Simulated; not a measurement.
# K2RbRu2: a trial structure relaxed, part 2 of 2

Where does K2RbRu2 go from the start given, YAl2Si2 type (P-3m1, No. 164)?

DFT PBE, scalar-relativistic, plane waves, PAW.

## (4) Full relaxation

File input.yaml:

```yaml
crystal:
  lattice:
    - [4.826924301, 0.0, 0.0]
    - [-2.4134621505, 4.1802390668, 0.0]
    - [0.0, 0.0, 10.0652365399]
  atoms:
    - { symbol: K, position: [0.3333333333, 0.6666666667, 0.7043271454] }
    - { symbol: K, position: [0.6666666667, 0.3333333333, 0.2956728546] }
    - { symbol: Rb, position: [0.0, 0.0, 0.0] }
    - { symbol: Ru, position: [0.3333333333, 0.6666666667, 0.0204780288] }
    - { symbol: Ru, position: [0.6666666667, 0.3333333333, 0.9795219712] }
basis:
  ecutwfc: 420
kpoints:
  mp_grid: { grid: [12, 12, 4] }
hamiltonian:
  xc: pbe
scf:
  occupations: { method: gaussian, width: 0.1 }
output:
  forces: true
  stress: true
  eigenvalues: true
relax:
  adjacent_minimum: "off"
  f_tol: 0.01
  max_steps: 80
  cell: { stress_tol: 0.05 }
```

Command:

```bash
> dft run input.yaml --threads 1 --pin off --max-ram 2560MiB --backend cpu --events-out ev --progress --plain --runs-dir out
```

The program printed:

```text
Warning: RAYON_NUM_THREADS=1 ignored (pool sized by the plan → 1); use --threads N
[... 10 set-up lines as earlier in the session ...]
Crystal: 5 atoms, lattice volume = 203.093 Å³
Basis set: ecut = 420 eV, 3921 PW (Γ), exchange–correlation on 72×72×144 points (8 copies of the dense FFT grid, shifted against one another)
Bands: 36, of which v1, the nominal top of the filled ones, is band 30 counted from 1 (29 counted from 0)
[... 1 set-up line as earlier in the session ...]
Space group: P-3m1 (ITA 164), of the structure as read, at distance tolerance 5.9e-5 Å
k-points: 69 of 576
[... 10 set-up lines as earlier in the session ...]
SCF iter   1: F=—  HF=-18093.610012 eV  |F-HF|=—  |Δ(HF+E_count)|=         —  Δρ=9.02e-3  dr2=6.57e-2  ethr=1.77e-3  ⟨swp⟩=6.4  Hψ=9976  notcnv=0
preconditioner: auto → LDOS  [metal: Δε(μ)=0.011 eV  Ē_g=8.938 eV  σ=0.100 eV  W_gap=0.06  n_scr=36 (ndim 8)  ℏωp=15.8 eV  f_vac=0.312  D(μ)=9.62/eV (n_scr^D=92)  β→1.0]
SCF iter   2: F=—  HF=-18093.607877 eV  |F-HF|=—  |Δ(HF+E_count)|=   2.13e-3  Δρ=4.16e-3  dr2=1.32e-2  ethr=1.11e-4  ⟨swp⟩=2.1  Hψ=5086  notcnv=0  defer=2
SCF iter   3: F=—  HF=-18093.606472 eV  |F-HF|=—  |Δ(HF+E_count)|=   1.40e-3  Δρ=2.62e-3  dr2=7.04e-3  ethr=2.24e-5  ⟨swp⟩=2.0  Hψ=4457  notcnv=0  defer=2
SCF iter   4: F=—  HF=-18093.605220 eV  |F-HF|=—  |Δ(HF+E_count)|=   1.25e-3  Δρ=9.87e-4  dr2=1.16e-3  ethr=1.19e-5  ⟨swp⟩=1.0  Hψ=2444  notcnv=0  defer=2
SCF iter   5: F=—  HF=-18093.605043 eV  |F-HF|=—  |Δ(HF+E_count)|=   1.77e-4  Δρ=2.28e-4  dr2=6.33e-5  ethr=1.97e-6  ⟨swp⟩=2.3  Hψ=3374  notcnv=0  defer=2
SCF iter   6: F=—  HF=-18093.604998 eV  |F-HF|=—  |Δ(HF+E_count)|=   4.48e-5  Δρ=3.18e-5  dr2=1.52e-6  ethr=1.07e-7  ⟨swp⟩=2.9  Hψ=4686  notcnv=0  defer=2
SCF iter   7: F=—  HF=-18093.604999 eV  |F-HF|=—  |Δ(HF+E_count)|=   6.07e-7  Δρ=8.46e-6  dr2=2.10e-7  ethr=2.58e-9  ⟨swp⟩=2.0  Hψ=3865  notcnv=0  defer=2
SCF iter   8: F=-18093.604999 eV  HF=-18093.604999 eV  |F-HF|=5.54e-9  |Δ(HF+E_count)|=   5.25e-8  Δρ=2.28e-6  dr2=1.26e-8  ethr=1.69e-10  ⟨swp⟩=6.5  Hψ=9991  notcnv=0
SCF 1 converged in 8 iterations: F = -18093.604999 eV  dr2 = 1.26e-8
relax step   1: F+E_penalty+E_count = -18093.60499888 eV  Δ(F+E_penalty+E_count) = +0.000e0 eV  max|allowed force component| = 4.636e-2 eV/Å  Δτ_max = 0.0000 Å  P = +0.113 GPa  Ω = 203.093 Å³  (8 SCF iters, dr2 threshold 1.00e-7 eV, accepted)
Crystal: 5 atoms, lattice volume = 204.180 Å³
Basis set: ecut = 420 eV, 3945 PW (Γ), exchange–correlation on 72×72×144 points (8 copies of the dense FFT grid, shifted against one another)
Initial density: handed on by an earlier stage of this run
Initial wavefunctions: those handed on with the density
iter 1 solved again at ethr=4.80e-6 eV; its pass at ethr=3.10e-3 eV (dr2=2.83e-3 eV) is discarded
SCF iter   1: F=—  HF=-18093.606721 eV  |F-HF|=—  |Δ(HF+E_count)|=         —  Δρ=1.03e-3  dr2=3.57e-3  ethr=4.80e-6  ⟨swp⟩=2.1  Hψ=11223  notcnv=0
preconditioner: auto → LDOS  [metal: Δε(μ)=0.010 eV  Ē_g=8.908 eV  σ=0.100 eV  W_gap=0.06  n_scr=36 (ndim 8)  ℏωp=15.8 eV  f_vac=0.310  D(μ)=10.32/eV (n_scr^D=98)  β→1.0]
SCF iter   2: F=—  HF=-18093.606475 eV  |F-HF|=—  |Δ(HF+E_count)|=   2.46e-4  Δρ=6.98e-4  dr2=1.10e-3  ethr=4.80e-6  ⟨swp⟩=2.0  Hψ=4414  notcnv=0
SCF iter   3: F=—  HF=-18093.606140 eV  |F-HF|=—  |Δ(HF+E_count)|=   3.35e-4  Δρ=1.06e-4  dr2=1.45e-5  ethr=1.86e-6  ⟨swp⟩=2.0  Hψ=4319  notcnv=0
SCF iter   4: F=—  HF=-18093.606113 eV  |F-HF|=—  |Δ(HF+E_count)|=   2.69e-5  Δρ=4.43e-5  dr2=2.74e-6  ethr=2.46e-8  ⟨swp⟩=2.0  Hψ=4393  notcnv=0
SCF iter   5: F=—  HF=-18093.606113 eV  |F-HF|=—  |Δ(HF+E_count)|=   1.48e-7  Δρ=1.54e-5  dr2=6.10e-7  ethr=4.64e-9  ⟨swp⟩=2.0  Hψ=4525  notcnv=0
SCF iter   6: F=—  HF=-18093.606113 eV  |F-HF|=—  |Δ(HF+E_count)|=   5.19e-8  Δρ=5.65e-6  dr2=1.39e-7  ethr=1.03e-9  ⟨swp⟩=1.6  Hψ=2736  notcnv=0
SCF iter   7: F=-18093.606113 eV  HF=-18093.606113 eV  |F-HF|=1.56e-9  |Δ(HF+E_count)|=   9.80e-9  Δρ=1.34e-6  dr2=5.32e-9  ethr=2.28e-10  ⟨swp⟩=4.1  Hψ=7865  notcnv=0
SCF 2 converged in 7 iterations: F = -18093.606113 eV  dr2 = 5.32e-9
relax step   2: F+E_penalty+E_count = -18093.60611327 eV  Δ(F+E_penalty+E_count) = -1.114e-3 eV  max|allowed force component| = 3.344e-2 eV/Å  Δτ_max = 0.0084 Å  P = +0.049 GPa  Ω = 204.180 Å³  energy of the carried Pulay correction = -5.893e-5 eV  (7 SCF iters, dr2 threshold 1.34e-7 eV, accepted)
Crystal: 5 atoms, lattice volume = 205.713 Å³
Basis set: ecut = 420 eV, 3963 PW (Γ), exchange–correlation on 72×72×144 points (8 copies of the dense FFT grid, shifted against one another)
iter 1 solved again at ethr=1.36e-5 eV; its pass at ethr=3.10e-3 eV (dr2=8.05e-3 eV) is discarded
SCF iter   1: F=—  HF=-18093.610438 eV  |F-HF|=—  |Δ(HF+E_count)|=         —  Δρ=2.38e-3  dr2=1.01e-2  ethr=1.36e-5  ⟨swp⟩=2.0  Hψ=11261  notcnv=0
preconditioner: auto → LDOS  [metal: Δε(μ)=0.009 eV  Ē_g=8.894 eV  σ=0.100 eV  W_gap=0.05  n_scr=36 (ndim 8)  ℏωp=15.7 eV  f_vac=0.314  D(μ)=10.52/eV (n_scr^D=98)  β→1.0]
SCF iter   2: F=—  HF=-18093.609730 eV  |F-HF|=—  |Δ(HF+E_count)|=   7.08e-4  Δρ=1.76e-3  dr2=7.52e-3  ethr=1.36e-5  ⟨swp⟩=2.0  Hψ=4487  notcnv=0
SCF iter   3: F=—  HF=-18093.607201 eV  |F-HF|=—  |Δ(HF+E_count)|=   2.53e-3  Δρ=2.24e-4  dr2=1.96e-4  ethr=1.27e-5  ⟨swp⟩=2.0  Hψ=4311  notcnv=0
SCF iter   4: F=—  HF=-18093.607209 eV  |F-HF|=—  |Δ(HF+E_count)|=   7.64e-6  Δρ=1.72e-4  dr2=4.03e-5  ethr=3.33e-7  ⟨swp⟩=2.1  Hψ=4141  notcnv=0
SCF iter   5: F=—  HF=-18093.607181 eV  |F-HF|=—  |Δ(HF+E_count)|=   2.76e-5  Δρ=7.96e-5  dr2=8.71e-6  ethr=6.84e-8  ⟨swp⟩=2.7  Hψ=4619  notcnv=0
SCF iter   6: F=—  HF=-18093.607180 eV  |F-HF|=—  |Δ(HF+E_count)|=   9.42e-7  Δρ=2.27e-5  dr2=1.35e-6  ethr=1.48e-8  ⟨swp⟩=1.0  Hψ=2486  notcnv=0
SCF iter   7: F=-18093.607180 eV  HF=-18093.607180 eV  |F-HF|=1.51e-8  |Δ(HF+E_count)|=   5.52e-8  Δρ=6.09e-6  dr2=6.64e-8  ethr=1.18e-10  ⟨swp⟩=3.9  Hψ=10922  notcnv=0
SCF 3 converged in 7 iterations: F = -18093.607180 eV  dr2 = 6.64e-8
relax step   3: F+E_penalty+E_count = -18093.60718017 eV  Δ(F+E_penalty+E_count) = -1.067e-3 eV  max|allowed force component| = 4.226e-3 eV/Å  Δτ_max = 0.0231 Å  P = -0.002 GPa  Ω = 205.713 Å³  energy of the carried Pulay correction = -1.415e-4 eV  (7 SCF iters, dr2 threshold 6.99e-8 eV, accepted)
Crystal: 5 atoms, lattice volume = 206.434 Å³
Basis set: ecut = 420 eV, 3965 PW (Γ), exchange–correlation on 72×72×144 points (8 copies of the dense FFT grid, shifted against one another)
iter 1 solved again at ethr=2.24e-6 eV; its pass at ethr=3.10e-3 eV (dr2=1.32e-3 eV) is discarded
SCF iter   1: F=—  HF=-18093.607423 eV  |F-HF|=—  |Δ(HF+E_count)|=         —  Δρ=5.58e-4  dr2=1.48e-3  ethr=2.24e-6  ⟨swp⟩=3.0  Hψ=11321  notcnv=0
preconditioner: auto → LDOS  [metal: Δε(μ)=0.009 eV  Ē_g=8.899 eV  σ=0.100 eV  W_gap=0.05  n_scr=36 (ndim 8)  ℏωp=15.7 eV  f_vac=0.317  D(μ)=10.54/eV (n_scr^D=98)  β→1.0]
SCF iter   2: F=—  HF=-18093.607344 eV  |F-HF|=—  |Δ(HF+E_count)|=   7.84e-5  Δρ=4.08e-4  dr2=2.82e-4  ethr=2.24e-6  ⟨swp⟩=2.0  Hψ=3740  notcnv=0
SCF iter   3: F=—  HF=-18093.607304 eV  |F-HF|=—  |Δ(HF+E_count)|=   4.06e-5  Δρ=1.71e-4  dr2=3.68e-5  ethr=4.78e-7  ⟨swp⟩=2.2  Hψ=3853  notcnv=0
SCF iter   4: F=—  HF=-18093.607311 eV  |F-HF|=—  |Δ(HF+E_count)|=   6.87e-6  Δρ=3.48e-5  dr2=4.12e-6  ethr=6.23e-8  ⟨swp⟩=1.9  Hψ=4292  notcnv=0
SCF iter   5: F=—  HF=-18093.607289 eV  |F-HF|=—  |Δ(HF+E_count)|=   2.19e-5  Δρ=1.65e-5  dr2=1.10e-6  ethr=6.98e-9  ⟨swp⟩=2.2  Hψ=3589  notcnv=0
SCF iter   6: F=—  HF=-18093.607289 eV  |F-HF|=—  |Δ(HF+E_count)|=   1.33e-7  Δρ=3.73e-6  dr2=3.70e-8  ethr=1.86e-9  ⟨swp⟩=2.1  Hψ=3728  notcnv=0
SCF iter   7: F=—  HF=-18093.607289 eV  |F-HF|=—  |Δ(HF+E_count)|=   4.15e-9  Δρ=1.95e-6  dr2=1.38e-8  ethr=1.29e-11  ⟨swp⟩=5.1  Hψ=9661  notcnv=0
SCF iter   8: F=-18093.607289 eV  HF=-18093.607289 eV  |F-HF|=7.97e-10  |Δ(HF+E_count)|=   1.24e-9  Δρ=4.25e-7  dr2=1.13e-9  ethr=1.29e-11  ⟨swp⟩=4.0  Hψ=7858  notcnv=0
SCF 4 converged in 8 iterations: F = -18093.607289 eV  dr2 = 1.13e-9
relax step   4: F+E_penalty+E_count = -18093.60728851 eV  Δ(F+E_penalty+E_count) = -1.083e-4 eV  max|allowed force component| = 4.029e-3 eV/Å  Δτ_max = 0.0059 Å  P = -0.013 GPa  Ω = 206.434 Å³  energy of the carried Pulay correction = -1.801e-4 eV  (8 SCF iters, dr2 threshold 7.62e-9 eV, accepted)
Initial wavefunctions: pseudopotential atomic-orbital guess (no wavefunctions were taken with the density)
iter 1 solved again at ethr=6.33e-7 eV; its pass at ethr=3.10e-3 eV (dr2=3.73e-4 eV) is discarded
SCF iter   1: F=—  HF=-18093.607452 eV  |F-HF|=—  |Δ(HF+E_count)|=         —  Δρ=1.82e-5  dr2=8.07e-8  ethr=6.33e-7  ⟨swp⟩=3.0  Hψ=16188  notcnv=0
eigensolver tolerance schedule: the retry pair's looser diagonalisation over-reported the residual by 4625.36 of it (diagonalisation noise at 17.06 of the residual, at the tolerance the schedule requests for it); recorded, not acted on — ethr = c·dr2/N_el stays at c = 1.0e-1
preconditioner: auto → LDOS  [metal: Δε(μ)=0.009 eV  Ē_g=8.900 eV  σ=0.100 eV  W_gap=0.05  n_scr=36 (ndim 8)  ℏωp=15.7 eV  f_vac=0.317  D(μ)=10.49/eV (n_scr^D=98)  β→1.0]
SCF iter   2: F=—  HF=-18093.607441 eV  |F-HF|=—  |Δ(HF+E_count)|=   1.17e-5  Δρ=4.83e-6  dr2=4.15e-8  ethr=1.37e-10  ⟨swp⟩=3.4  Hψ=6656  notcnv=0
SCF iter   3: F=—  HF=-18093.607441 eV  |F-HF|=—  |Δ(HF+E_count)|=   1.54e-8  Δρ=9.07e-7  dr2=8.28e-10  ethr=7.03e-11  ⟨swp⟩=2.0  Hψ=4380  notcnv=0
SCF iter   4: F=—  HF=-18093.607441 eV  |F-HF|=—  |Δ(HF+E_count)|=   8.42e-9  Δρ=4.01e-7  dr2=1.55e-10  ethr=1.40e-12  ⟨swp⟩=2.0  Hψ=4563  notcnv=0
SCF iter   5: F=-18093.607441 eV  HF=-18093.607441 eV  |F-HF|=2.91e-11  |Δ(HF+E_count)|=  5.09e-11  Δρ=1.47e-7  dr2=3.74e-11  ethr=1.00e-12  ⟨swp⟩=5.0  Hψ=10110  notcnv=0
SCF 5 converged in 5 iterations: F = -18093.607441 eV  dr2 = 3.74e-11
relax step   5: F+E_penalty+E_count = -18093.60744061 eV  Δ(F+E_penalty+E_count) = -1.521e-4 eV  max|allowed force component| = 4.064e-3 eV/Å  Δτ_max = 0.0000 Å  P = -0.013 GPa  Ω = 206.434 Å³  stress off target by 1.40e-2 GPa  SCF on the basis re-selected at this cell (its energy is not comparable with the rows above)  (5 SCF iters)
basis re-selected at this cell: Δ(F+E_penalty+E_count) = -1.521e-4 eV, ΔP = -0.001 GPa vs the last step (what re-selecting the basis moved, of the pressure what is left beyond the Pulay correction that the steps carried, after the strain that the cell walked since its last selection, with what the two solves' SCF thresholds leave and, on support functions, any second-order correction that the steps lacked; it is no measure of the basis error at this ecutwfc). This SCF's stress stands 1.40e-2 GPa from its target on what of the cell is left free (relax.cell.stress_tol is 5.00e-2 GPa) and its largest allowed force component is 4.06e-3 eV/Å (relax.f_tol is 1.00e-2 eV/Å): within both
SCF converged after 5 iterations
Free energy (F): -18093.607441 eV
Harris-Foulkes:  -18093.607441 eV  (|F-HF|=2.91e-11)
Internal energy: -18093.554973 eV  (E = F + TS)
E sigma→0 (E₀):  -18093.581207 eV
Entropy (-TS):   -0.052468 eV (-10.494 meV/atom)
Fermi energy:    5.120924 eV
--- Per-component energies (eV) ---
  E_band       = -942.139304
  E_kinetic    = 1733.679581
  E_local      = -11685.133352  (includes V_loc(G=0)·N_el)
  E_nonlocal   = 894.537033
  E_hartree    = 4798.757577
  E_xc         = -777.249860
  E_vxc        = -938.681958  (∫ρ·V_xc dr)
  E_paw        = -11107.080928  (= ΣΔE_a)
  E_vpaw       = -544.054956  (= ΣTr[D̂ρ^β])
  E_aug_tail   = -0.000351  (compensation charges beyond the density's cutoff)
  E_ewald      = -1951.064673
  E_smearing   = -0.052468  (= −TS)
  E_closure    = -0.000000  (closes the sum)
  Σ components = -18093.607441   (vs F -18093.607441, Δ=0.00e0)
--- Forces (eV/Å), atoms counted from 1 ---
  atom   1  K      0.00000000    -0.00000000     0.00373764
  atom   2  K     -0.00000000     0.00000000    -0.00373764
  atom   3  Rb    -0.00000000    -0.00000000     0.00000000
  atom   4  Ru    -0.00000000     0.00000000    -0.00406392
  atom   5  Ru     0.00000000    -0.00000000     0.00406392
  max |Σ_I F_I| component: 1.85e-17 eV/Å
--- Stress (GPa, compression-positive) ---
       -0.013050      -0.000000      -0.000000
       -0.000000      -0.013050       0.000000
       -0.000000       0.000000      -0.013976
  P = ⅓ Tr σ = -0.0134 GPa (-0.134 kbar)
--- Band table (eV; the first three rows and the last of 69) ---
  k-point 0: bands = ["-66.6952", "-66.6455", "-36.9359", "-36.9359", "-36.7056", "-36.7056", "-36.5142", "-36.4698", "-26.3303", "-26.3294", "-22.0251", "-9.8286", "-9.8286", "-9.8268", "-9.8268", "-9.8157", "-9.7961", "-6.6553", "-6.6553", "-6.1452", "1.9161", "3.2902", "3.4137", "3.4137", "3.5741", "3.5741", "4.6595", "4.8111", "4.9418", "4.9418", "4.9821", "5.1675", "5.1675", "7.9752", "8.2724", "8.2724"]
  k-point 1: bands = ["-66.6952", "-66.6455", "-36.9359", "-36.9359", "-36.7056", "-36.7056", "-36.5142", "-36.4698", "-26.3302", "-26.3295", "-22.0251", "-9.8288", "-9.8288", "-9.8265", "-9.8265", "-9.8154", "-9.7964", "-6.6553", "-6.6553", "-6.1452", "1.9316", "3.3602", "3.4137", "3.4137", "3.5742", "3.5742", "4.1242", "4.8823", "4.9418", "4.9418", "5.1675", "5.1675", "5.5847", "7.2932", "8.2624", "8.2624"]
  k-point 2: bands = ["-66.6952", "-66.6455", "-36.9359", "-36.9359", "-36.7056", "-36.7056", "-36.5142", "-36.4698", "-26.3302", "-26.3295", "-22.0251", "-9.8290", "-9.8290", "-9.8263", "-9.8263", "-9.8151", "-9.7966", "-6.6553", "-6.6553", "-6.1453", "1.9474", "3.4138", "3.4138", "3.5107", "3.5742", "3.5742", "3.7691", "4.8865", "4.9419", "4.9419", "5.1675", "5.1675", "6.3660", "6.4916", "8.2526", "8.2526"]
  k-point 68: bands = ["-66.6704", "-66.6704", "-36.9685", "-36.8236", "-36.8236", "-36.6753", "-36.4899", "-36.4899", "-26.3279", "-26.3279", "-21.9950", "-9.8590", "-9.8561", "-9.8561", "-9.8521", "-9.7988", "-9.7988", "-6.6594", "-6.6594", "-6.1521", "2.4687", "2.5830", "2.5830", "3.4479", "3.6186", "3.6186", "4.5088", "4.5088", "5.2668", "5.9613", "6.5329", "6.5953", "6.6045", "6.6045", "7.0773", "7.0773"]
--- Relaxed structure (4 steps of the walk, 4 accepted, 1 SCFs on fresh bases) ---
  F+E_penalty+E_count = -18093.60744061 eV   max|allowed force component| = 4.064e-3 eV/Å   (the final SCF, on the basis selected at the relaxed cell)
  cell:  # Å, volume = 206.4339 Å³
    - [4.837490862178225, 0.0, 5.0739163273074556e-18]
    - [-2.4187454310891123, 4.1893899772214285, -2.5369581636537297e-18]
    - [1.058027116926067e-17, -8.464514966873859e-33, 10.186150769094343]
  atoms:
    - { symbol: K, position: [0.3333333333333333, 0.6666666666666666, 0.7051146627358609] }
    - { symbol: K, position: [0.6666666666666665, 0.3333333333333333, 0.29488533726413885] }
    - { symbol: Rb, position: [-1.020600852932678e-34, -1.5261430838830959e-35, -1.3787840705780703e-19] }
    - { symbol: Ru, position: [0.3333333333333333, 0.6666666666666666, 0.017270411221864648] }
    - { symbol: Ru, position: [0.6666666666666665, 0.3333333333333333, 0.9827295887781351] }
```

It took 2.6 min on 1 thread of Arm Neoverse V1, shared host; peak memory 0.68 GiB.

The steps of the relaxation:

```csv
step,energy from step 1 (eV/cell),largest force component (eV/Å),pressure (GPa),volume (Å³)
1,0.0000,0.0464,0.11,203.09
2,-0.0011,0.0334,0.05,204.18
3,-0.0022,0.0042,0.00,205.71
4,-0.0023,0.0040,-0.01,206.43
5,-0.0024,0.0041,-0.01,206.43
```

Step 1 is the start. Step 5 repeats the geometry before it on a plane-wave basis chosen anew for that cell, so its energy need not be comparable with the rows above.

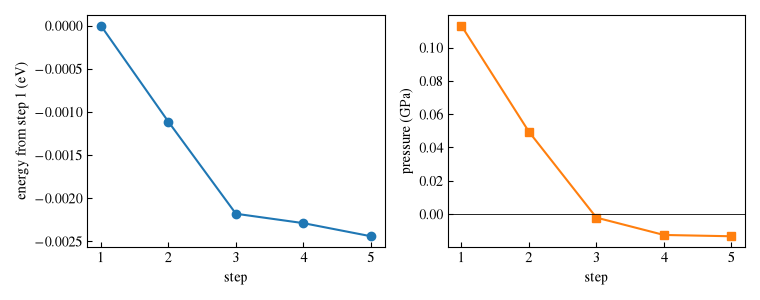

Energy and pressure along the relaxation.

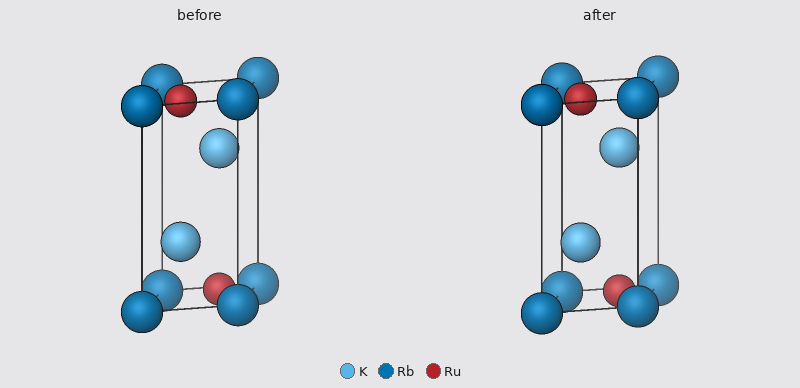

The structure before (left) and after (right) the relaxation, drawn at the same scale.

|  | before | after | change |
| --- | --- | --- | --- |
| a (Å) | 4.827 | 4.837 | +0.2 % |
| b (Å) | 4.827 | 4.837 | +0.2 % |
| c (Å) | 10.065 | 10.186 | +1.2 % |
| volume (Å³/atom) | 40.62 | 41.29 | +1.6 % |
| shortest distance (Å) | 2.794 | 2.798 | +0.1 % |
| space group (0.01 Å) | P-3m1 | P-3m1 | same |

Forces and stress were held to the start's 12 operations: a distortion of lower symmetry was not tested.

## (5) Variant: mp_grid.grid [15, 15, 5]

File input.yaml:

```yaml
crystal:
  lattice:
    - [4.8374908622, 0.0, 0.0]
    - [-2.4187454311, 4.1893899772, 0.0]
    - [0.0, 0.0, 10.1861507691]
  atoms:
    - { symbol: K, position: [0.3333333333, 0.6666666667, 0.7051146627] }
    - { symbol: K, position: [0.6666666667, 0.3333333333, 0.2948853373] }
    - { symbol: Rb, position: [0.0, 0.0, 0.0] }
    - { symbol: Ru, position: [0.3333333333, 0.6666666667, 0.0172704112] }
    - { symbol: Ru, position: [0.6666666667, 0.3333333333, 0.9827295888] }
basis:
  ecutwfc: 420
kpoints:
  mp_grid: { grid: [15, 15, 5] }
hamiltonian:
  xc: pbe
scf:
  occupations: { method: gaussian, width: 0.1 }
output:
  forces: true
  eigenvalues: true
  stress: true
```

Command:

```bash
> dft run input.yaml --threads 1 --pin off --max-ram 2560MiB --backend cpu --events-out ev --progress --plain --runs-dir out
```

The program printed (excerpt; [...] marks lines left out):

```text
Warning: RAYON_NUM_THREADS=1 ignored (pool sized by the plan → 1); use --threads N
[...]
[... 5 set-up lines as earlier in the session ...]
[...]
Crystal: 5 atoms, lattice volume = 206.434 Å³
Basis set: ecut = 420 eV, 3965 PW (Γ), exchange–correlation on 72×72×144 points (8 copies of the dense FFT grid, shifted against one another)
Bands: 36, of which v1, the nominal top of the filled ones, is band 30 counted from 1 (29 counted from 0)
[... 2 set-up lines as earlier in the session ...]
k-points: 119 of 1125
[...]
SCF iter   1: F=—  HF=-18093.616395 eV  |F-HF|=—  |Δ(HF+E_count)|=         —  Δρ=1.02e-2  dr2=9.37e-2  ethr=1.77e-3  ⟨swp⟩=6.3  Hψ=17130  notcnv=0
[...]
SCF iter   8: F=-18093.609006 eV  HF=-18093.609006 eV  |F-HF|=7.87e-9  |Δ(HF+E_count)|=   6.42e-8  Δρ=1.37e-6  dr2=1.46e-8  ethr=1.69e-10  ⟨swp⟩=6.4  Hψ=17002  notcnv=0
[...]
SCF converged after 8 iterations
Free energy (F): -18093.609006 eV
[...]
E sigma→0 (E₀):  -18093.583197 eV
Entropy (-TS):   -0.051618 eV (-10.324 meV/atom)
Fermi energy:    5.122578 eV
[...]
--- Forces (eV/Å), atoms counted from 1 ---
  atom   1  K      0.00000000    -0.00000000     0.00351706
  atom   2  K      0.00000000     0.00000000    -0.00351706
  atom   3  Rb    -0.00000000     0.00000000     0.00000000
  atom   4  Ru     0.00000000     0.00000000    -0.01964481
  atom   5  Ru     0.00000000    -0.00000000     0.01964481
[...]
--- Stress (GPa, compression-positive) ---
       -0.001467      -0.000000       0.000000
       -0.000000      -0.001467      -0.000000
        0.000000      -0.000000      -0.032176
  P = ⅓ Tr σ = -0.0117 GPa (-0.117 kbar)
--- Band table (eV; the first three rows and the last of 119) ---
[...]
```

Wall time 46 s (1 thread of Arm Neoverse V1, shared host); peak memory 0.82 GiB.

```
    run     ending  energy change  pressure (GPa)  gap (eV)  force (eV/Å)  cycles     time
 step 4  converged              0             0.0      0.00          0.00       -  2.6 min
variant  converged  -0.3 meV/atom             0.0      0.00          0.02       8     46 s
```

Changing the k-point mesh hardly moves the energy: -0.3 meV/atom.

## (6) Results

This closing draws on all 2 parts. Changes of volume or cell count from the first structure of part 1.

Formation energies count from the elements, computed with the same settings in runs not shown here.

```
                          quantity                                                                        value
                              cell  a = 4.837 Å, b = 4.837 Å, c = 10.186 Å, α = 90.00°, β = 90.00°, γ = 120.00°
                       space group                                                              P-3m1 (No. 164)
                            volume                                                                41.29 Å³/atom
                   gap on the mesh                                                                 none (metal)
formation energy from the elements                                                               +1.343 eV/atom
```

The space group stayed P-3m1, and from the first guess the volume went from 31.19 to 41.29 Å³/atom. The formation energy of +1.34 eV/atom is positive, so the elements lie lower than this structure; another structure of the compound can lie lower.
